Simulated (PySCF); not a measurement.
**C$_{4}$H$_{10}$OSi$_{2}$: density, localisation and related maps**

Input file:

```
{"job": {"kind": "nmr", "xc": "PBE0", "basis": "pcSseg-1"}, "charge": 0, "multiplicity": 1}
C     -2.894381    -0.438395    -0.091426
C     -1.599398    -0.625102    -0.287361
C     -0.539521     0.360314     0.024574
C      0.546781     0.450307    -1.086105
Si     2.098221    -0.248846    -0.179564
O      3.415781     0.716537    -0.143475
Si     0.545911    -0.213161     1.544571
H     -3.624190    -1.200943    -0.305520
H     -3.277196     0.490898     0.299386
H     -1.247268    -1.572480    -0.679444
H     -1.008628     1.332347     0.191586
H      0.244736    -0.112989    -1.968453
H      0.668416     1.482094    -1.419322
H      2.711268    -1.429410    -0.780044
H      3.369561     1.639391     0.089763
H      0.553246     0.812359     2.603191
H      0.029664    -1.430892     2.177734
```

Run with:

```sh
OMP_NUM_THREADS=1 python probes_run.py task.json out
```

Geometry: GFN2-xTB.

These are results of PBE0/pcSseg-1, SCF density, gas phase, non-relativistic (PySCF), not measurements.

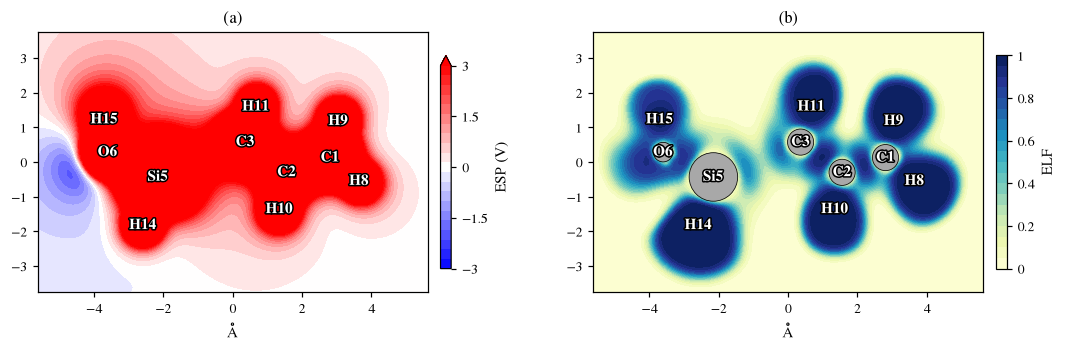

Figure 1. (a) electrostatic potential; (b) electron localisation function on the plane of atoms C3, C2 and H10. Grey discs cover the atomic cores in the ELF map.

Question: Read the bonding off the picture.

Answer: The plane passes through C, Si, O and H nuclei. C–C (1.32 Å): the ELF peaks at about 0.95 between the atoms (a short, multiple covalent bond). Si–O (1.63 Å): the ELF peaks at about 0.85 between the atoms: a shared but strongly polarised pair. O–H (0.95 Å): the ELF climbs to about 1 towards the hydrogen, as it does in any bond to H; an ordinary covalent bond to hydrogen. C–C (1.48 Å): the ELF peaks at about 0.95 between the atoms: a shared electron pair. C–H (1.08 Å): the ELF climbs to about 1 towards the hydrogen; a covalent bond by its length. The ELF also peaks beside O6, away from the bonds: lone-pair regions. In this plane, outside the dense part of the molecule, the potential is most negative (−1.9 V) near O6.

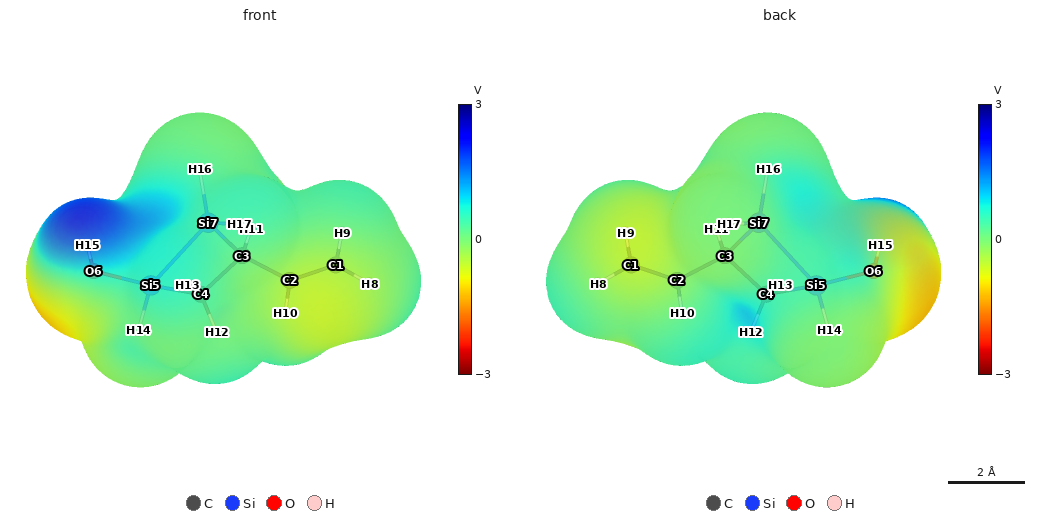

Figure 2. The electrostatic potential painted on the density surface at 0.001 e/bohr³, seen from the front and from behind; red is negative and blue positive.

Question: Where is the surface potential most negative and most positive?

Answer: The most negative region (about −1.2 V) lies over O6, the most positive (about +2.1 V) over H15. O6 is a likely acceptor of a hydrogen bond.

Question: What dipole moment does the calculation give?

Answer: Its dipole moment is 1.31 D.

The PBE0/pcSseg-1 NMR shielding run behind this (17 atoms in its input) took 1.8 min of wall time on one thread of Intel Xeon at 2.5 GHz, with a peak memory of 0.83 GiB. The host was shared with other jobs, which can slow a run.
